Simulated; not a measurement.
```xyz
10
charge 0, multiplicity 1
O     0.0000    0.0000   -1.2150
C     0.0000    0.0000    0.0000
C     0.0000    1.2806    0.8002
C     0.0000   -1.2806    0.8002
H     0.0000    2.1336    0.1216
H    -0.8898    1.3169    1.4287
H     0.8898    1.3169    1.4287
H     0.0000   -2.1336    0.1216
H     0.8898   -1.3169    1.4287
H    -0.8898   -1.3169    1.4287
```

Geometry: a fixed input geometry, not necessarily a minimum.

What structure does this define?

It has 10 atoms: 3 carbon, 6 hydrogen and 1 oxygen (C₃H₆O). SMILES: `CC(C)=O`. It has no ring. Among its groups: ketone. Coordination: 1 C trigonal planar; 2 C tetrahedral.

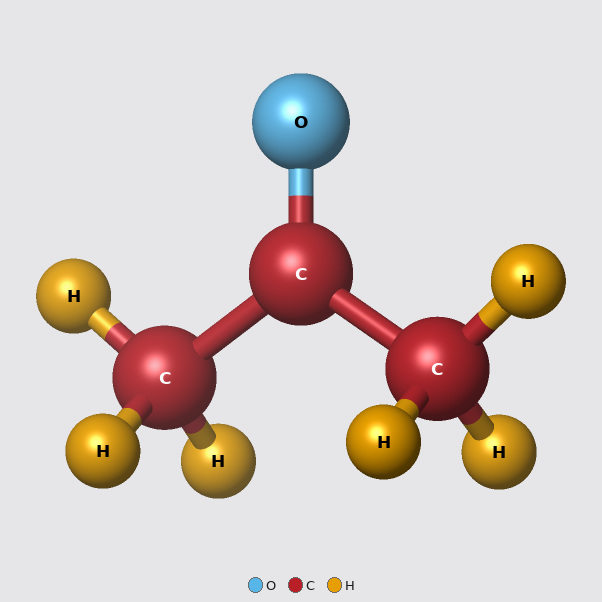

Figure made from data computed with an electronic-structure code.
